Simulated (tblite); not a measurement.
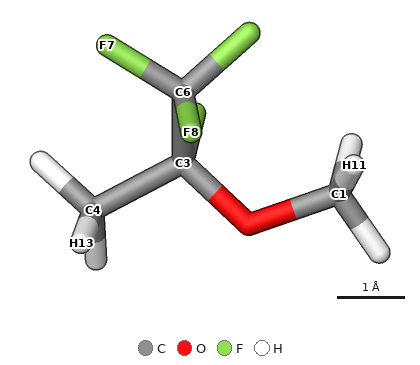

*The structure (stick view, seen at a tilt; atoms are numbered from 1 in the order of the input).*

## Run report: C4H6F4O, nudged elastic band

The run: nudged elastic band of C4H6F4O. Method and program: GFN2-xTB climbing-image nudged elastic band, gas phase (tblite 0.8.0).

It belongs to a series of runs on one base structure; here: constitutional isomer.

### The input
```
{"job": {"kind": "neb", "xc": "GFN2-xTB", "basis": "xTB", "atoms": [4, 2, 5, 8], "turn": 120}, "charge": 0, "multiplicity": 1}
C      1.976362     0.537346     0.038201
O      0.853967     0.053890     0.776121
C     -0.203813    -0.436489     0.071506
C     -1.276026    -0.904987     1.042384
F      0.203101    -1.512283    -0.715509
C     -0.802295     0.585922    -0.938805
F     -2.002760     0.201726    -1.384516
F     -0.967084     1.777958    -0.350895
F     -0.036462     0.780444    -2.015480
H      2.264087    -0.168700    -0.742860
H      1.770421     1.516484    -0.400331
H      2.775248     0.625533     0.770135
H     -1.663700    -0.049099     1.586846
H     -2.076799    -1.400069     0.500415
H     -0.818661    -1.599685     1.740876
```

The first line tells a small driver script what to run in tblite; the rest is the geometry in Å.

Command:
```bash
OMP_NUM_THREADS=1 python <driver script> task.json out
```

### What the program printed
```
image   E - E0 / eV
  0       0.0000
  1       0.0213
  2       0.0729
  3       0.1168
  4       0.1279
  5       0.1014
  6       0.0537
  7       0.0152
  8      -0.0000
```

### Key numbers

- outcome: converged
- forward barrier: 0.128 eV
- hardware: 1 CPU thread, shared host
- wall time: 8.5 s
- peak memory: 0.18 GiB

Hardware: one thread of Intel Xeon at 2.5 GHz. The machine was shared with other jobs.
